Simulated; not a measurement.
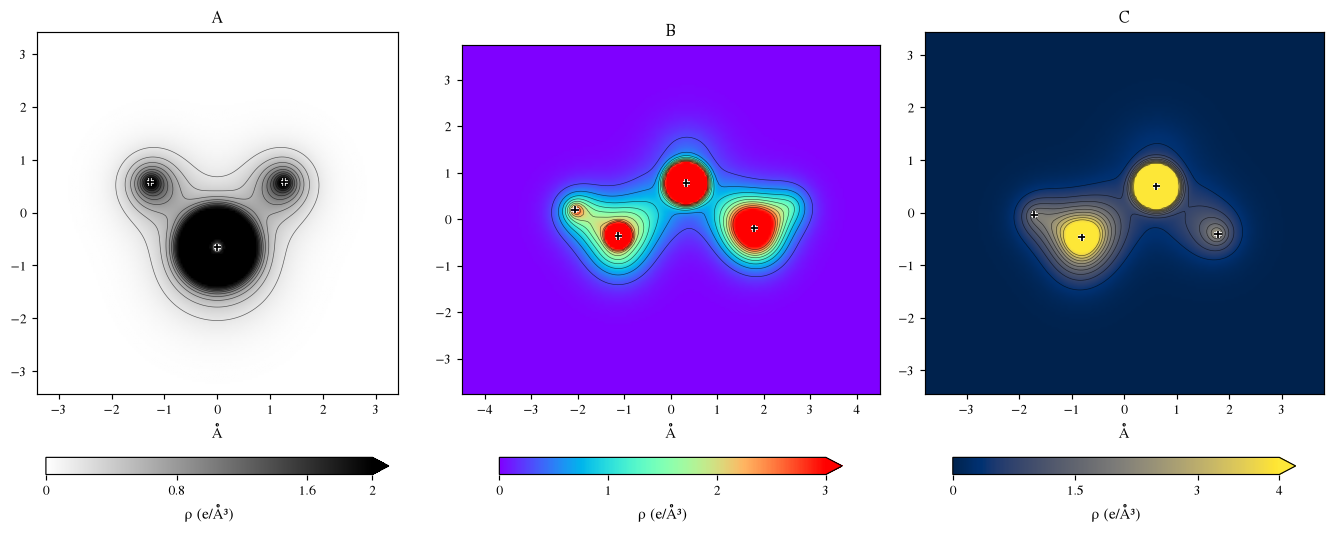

The electron density of 3 systems, each on a plane through atoms (crosses mark nuclei in the plane).

Theory: RKS PBE0-D4/def2-TZVPP.

System 1: CH$_{7}$NSi···HF, the plane of atoms Si1, C5 and H12. The reactant side of a reaction path; geometry: PBE0-D4/def2-TZVP.

```xyz
12

Si   -0.8967    0.0529   -0.3773
N    -0.1385   -1.3455    0.3791
H    -1.6501   -0.3241   -1.6080
H    -1.8658    0.5592    0.6267
C     0.4296    1.2878   -0.7787
H     0.8638   -0.7115    1.5517
F     1.4452   -0.2758    2.1798
H    -0.7765   -1.9871    0.8330
H     0.4752   -1.8853   -0.2192
H     0.9838    1.5499    0.1251
H     1.1353    0.8835   -1.5092
H    -0.0053    2.1959   -1.2030
```

System 2: H$_{2}$Sn···HF, the plane of atoms H4, Sn1 and H5. The product side of a reaction path; geometry: PBE0-D4/def2-TZVP; core potentials replace the inner electrons of Sn.

```yaml
atoms:
  - { symbol: Sn, position_ang: [0.1987, 1.1729, 0.0179] }
  - { symbol: F, position_ang: [-0.0059, -1.3199, -0.6828] }
  - { symbol: H, position_ang: [0.2609, -1.4409, -1.5600] }
  - { symbol: H, position_ang: [-1.4142, 1.0010, 0.7226] }
  - { symbol: H, position_ang: [0.9604, 0.5869, 1.5025] }
```

System 3: H$_{5}$NSi, the plane of atoms N2, Si1 and H4. The reactant side of a reaction path; geometry: PBE0-D4/def2-TZVP.

```xyz
7

Si   -0.4418   -0.0815    0.4824
N     0.7756    0.2697   -0.6808
H    -1.3354   -1.2366    0.1665
H    -1.3046    1.1205    0.6169
H     0.2324   -0.3846    1.7713
H     0.5156    0.6679   -1.5687
H     1.5580   -0.3556   -0.7876
```

Match each panel to its system.

Answer. Panel A is system 2, H$_{2}$Sn···HF: the plane holds Sn and H. Sn–H (1.77 Å): ρ at the midpoint is about 1 e/Å³. Panel B is system 1, CH$_{7}$NSi···HF: the plane holds Si, N, C and H. Si–N (1.76 Å): ρ at the midpoint is about 1.1 e/Å³. Panel C is system 3, H$_{5}$NSi: the plane holds Si, N and H. Si–N (1.72 Å): ρ at the midpoint is about 1.1 e/Å³.

Time and hardware: 3 timed runs behind this (PBE0-D4/def2-TZVPP; inputs of 5 to 12 atoms) took 0.95 to 2.4 s of wall time each, on 2 to 4 threads of Arm Neoverse V1 or Arm Neoverse V2. Launch command of the longest: `dft run in.yaml --threads 4 --pin off --events-out ev --progress --plain --max-ram 9574MiB`. The hosts were shared, so the times are rough. The program was a development build.
